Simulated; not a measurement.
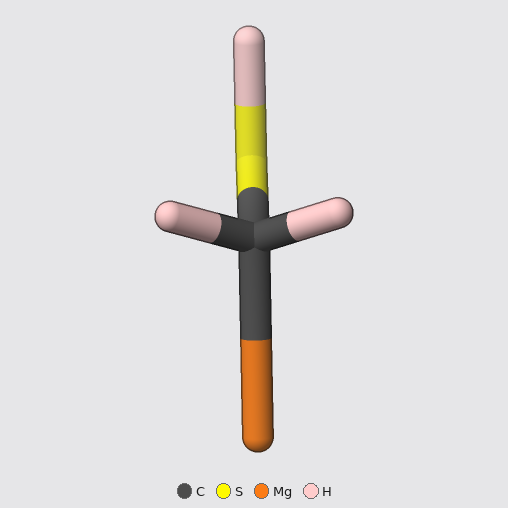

Charge 0, doublet. Computed geometry: PBE0-D4/def2-TZVP optimisation. No frequency run is at hand to confirm it as a minimum. Properties computed with UKS PBE0-D4/def2-TZVPP.

What does the calculation give?

The species is CH3MgS.
- HOMO energy (Kohn–Sham orbital): −5.07 eV
- ⟨S²⟩ of the determinant: 0.753

Time and hardware: the PBE0-D4/def2-TZVPP run behind this (6 atoms in its input) took 3.4 s of wall time on 2 threads of Arm Neoverse V1. The host was shared with other jobs. The program was a development build.
